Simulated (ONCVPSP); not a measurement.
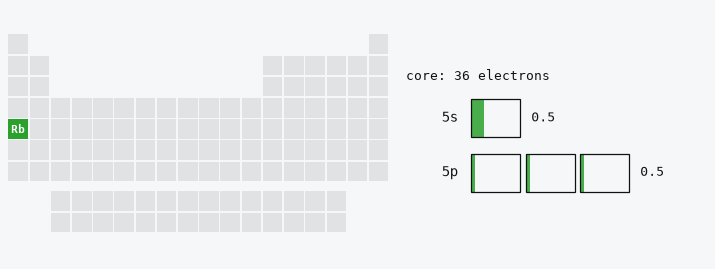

Left, the place of rubidium in the periodic table; right, the valence shells of the reference configuration: a box for each of the 2l + 1 orbitals, shaded by the share of the shell that is filled, with the electron count at the right.

**Rb: pseudopotential generation**

System: rubidium (Rb, Z = 37), core [Kr], reference valence 5s0.5 5p0.5, valence charge 1.
Method: ONCV potential, PBE, scalar-relativistic, made with ONCVPSP 4.0.1.

**What the run reported**

- outcome: ended with an error
- hardware: 1 CPU thread, shared host
- wall time: 2.9 s

**What went wrong**

The generator stopped with the message “ERROR pspot: first pseudo wave function has node, program will stop”. In words: the optimised pseudo-wave of the first projector has a node, so the radial equation cannot be inverted for a potential. It was at work on the d channel when it stopped.

**Input**
```
# ATOM AND REFERENCE CONFIGURATION
# atsym  z   nc   nv     iexc    psfile
  Rb 37.00    8    2        4      upf
#
#   n    l    f
    1    0    2.00
    2    0    2.00
    2    1    6.00
    3    0    2.00
    3    1    6.00
    3    2   10.00
    4    0    2.00
    4    1    6.00
    5    0    0.50
    5    1    0.50
#
# PSEUDOPOTENTIAL AND OPTIMIZATION
# lmax
    2
#
#   l,   rc,      ep,       ncon, nbas, qcut
    0    4.00    0.00    4    7    1.90
    1    4.00    0.00    4    8    2.20
    2    3.60    0.34    3    6    3.10
#
# LOCAL POTENTIAL
# lloc, lpopt,  rc(5),   dvloc0
    4    5    2.60    0.00
#
# VANDERBILT-KLEINMAN-BYLANDER PROJECTORs
# l, nproj, debl
    0    2    2.80
    1    2    3.40
    2    2    3.50
#
# MODEL CORE CHARGE
# icmod, fcfact, rcfact
    3    2.50    1.30
#
# LOG DERIVATIVE ANALYSIS
# epsh1, epsh2, depsh
   -2.00    5.00    0.02
#
# OUTPUT GRID
# rlmax, drl
    6.00    0.01
#
# TEST CONFIGURATIONS
# ncnf
    3
# nvcnf
#   n    l    f
    2
    5    0    1.00
    5    1    0.00
#
    2
    5    0    0.50
    5    1    0.00
#
    2
    5    0    0.00
    5    1    1.00
#
```

Command:
```bash
oncvpsp.x < Rb.dat > Rb.out
```

**Log (extracts)**
```
ONCVPSP  (Optimized Norm-Conservinng Vanderbilt PSeudopotential)
scalar-relativistic version 4.0.1

#   n    l    f        energy (Ha)
    1    0    2.00    -5.5250997E+02
    2    0    2.00    -7.3828698E+01
    2    1    6.00    -6.5450093E+01
    3    0    2.00    -1.0978703E+01
    3    1    6.00    -8.2913868E+00
    3    2   10.00    -3.8479347E+00
    4    0    2.00    -1.1992027E+00
    4    1    6.00    -6.1329257E-01
    5    0    0.50    -9.5280935E-02
    5    1    0.50    -3.9442964E-02

Reference configufation results
  iterations    25
  all-electron total energy (Ha)   -2.98116887D+03

Begin loop to  construct optimized pseudo wave functions
and semi-local pseudopoentials for all angular momenta

   Wellstate for l =  0  n =  9
     eigenvalue =   2.7047
     asymptotic potential =   3.2047
     half-point radius =  6.7086

Calculating optimized projector #   1

 for l=   0

    Fraction of norm inside rc  0.294806
    Optimizing pswf for qcut=   1.90 a_B^-1,  ecut=   1.80 Ha
    Residual kinetic energy error=  1.05D-04 Ha

    Energy error per electron        Cutoff
         Ha          eV             Ha
         0.01000     0.27211        0.52
         0.00100     0.02721        1.25
         0.00010     0.00272        1.86
         0.00001     0.00027        5.26

Calculating optimized projector #   2

 for l=   0

    Fraction of norm inside rc  0.187706
    Optimizing pswf for qcut=   1.90 a_B^-1,  ecut=   1.80 Ha
    Residual kinetic energy error=  4.23D-01 Ha

    Energy error per electron        Cutoff
         Ha          eV             Ha
         0.01000     0.27211        9.11
         0.00100     0.02721       11.25
         0.00010     0.00272       14.31
         0.00001     0.00027       19.81

   Wellstate for l =  1  n =  9
     eigenvalue =   3.3606
     asymptotic potential =   3.8606
     half-point radius =  6.2575

Calculating optimized projector #   1

 for l=   1

    Fraction of norm inside rc  0.076773
    Optimizing pswf for qcut=   2.20 a_B^-1,  ecut=   2.42 Ha
    Residual kinetic energy error=  4.50D-05 Ha

    Energy error per electron        Cutoff
         Ha          eV             Ha
         0.01000     0.27211        0.12
         0.00100     0.02721        0.35
         0.00010     0.00272        1.20
         0.00001     0.00027       10.68

Calculating optimized projector #   2

 for l=   1

    Fraction of norm inside rc  0.205429
    Optimizing pswf for qcut=   2.20 a_B^-1,  ecut=   2.42 Ha
    Residual kinetic energy error=  5.32D-01 Ha

    Energy error per electron        Cutoff
         Ha          eV             Ha
         0.01000     0.27211        8.44
         0.00100     0.02721       15.95
         0.00010     0.00272       19.43
         0.00001     0.00027       25.99

   Wellstate for l =  2  n =  5
     eigenvalue =   0.3400
     asymptotic potential =   0.8400
     half-point radius =  6.7870

   Wellstate for l =  2  n =  9
     eigenvalue =   3.8400
     asymptotic potential =   4.3400
     half-point radius =  6.1228

Calculating optimized projector #   1

 for l=   2

    Fraction of norm inside rc  0.320305
    Optimizing pswf for qcut=   3.09 a_B^-1,  ecut=   4.79 Ha
    Residual kinetic energy error=  4.45D-04 Ha
 ERROR pspot:  first pseudo wave function has node,          program will stop
 ERROR pspot: try changing psp parameters for this l
```

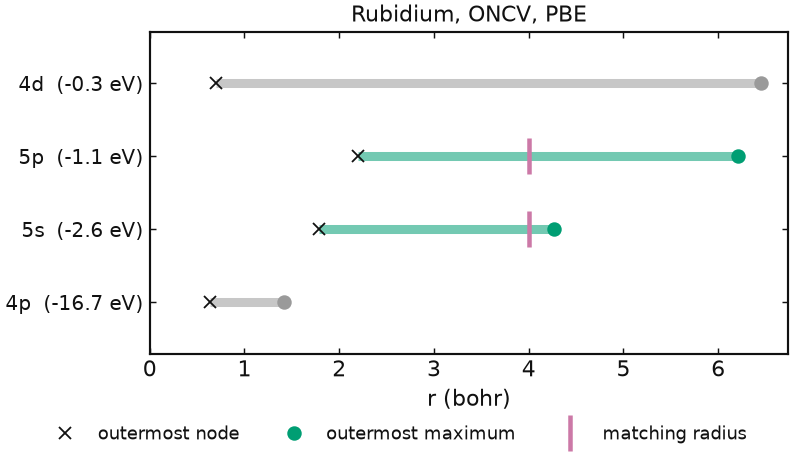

Outer shells of the all-electron reference atom: each bar runs from the outermost node (or the nucleus) to the outermost maximum of u(r); the tick is the radius chosen for the pseudo-wave. Shells without a tick have no pseudo-wave of their own. Levels, nodes and maxima are from ld1.x, scalar-relativistic.

- Radii against the shells: 5s: 4.00 bohr, between node and maximum; 5p: 4.00 bohr, between node and maximum.
